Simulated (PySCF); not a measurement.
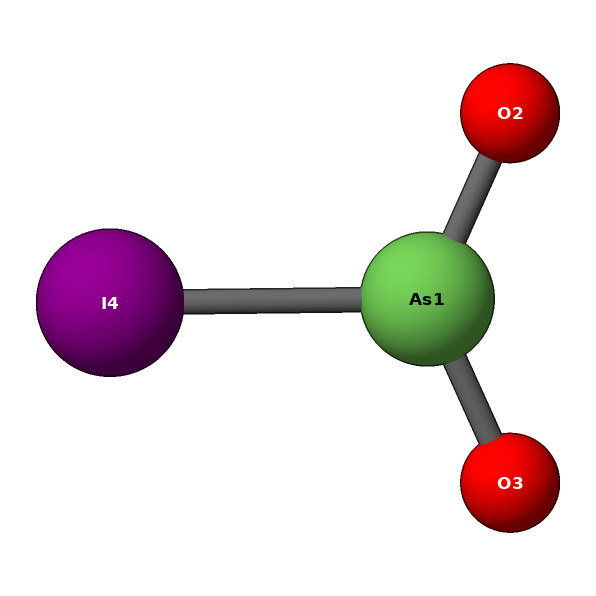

The questions are on Mulliken charges. Computed geometry: PBE0/def2-TZVP with core potentials optimisation. Level of theory: RKS-based PBE0, As def2-TZVP, O def2-TZVP, I def2-TZVP with ECP28; scalar-relativistic core potentials; density fitting (PySCF 2.14.0).

Give the Mulliken charges atom by atom.

```tsv
atom	value (e)
As1	0.96
O2	−0.47
O3	−0.47
I4	−0.02
```

Mulliken values depend strongly on the basis set and can even reverse the polarity of a bond.

Cost: the PySCF run behind this (4 atoms in its input) took 71 s (wall time) on 8 threads (processor not recorded).
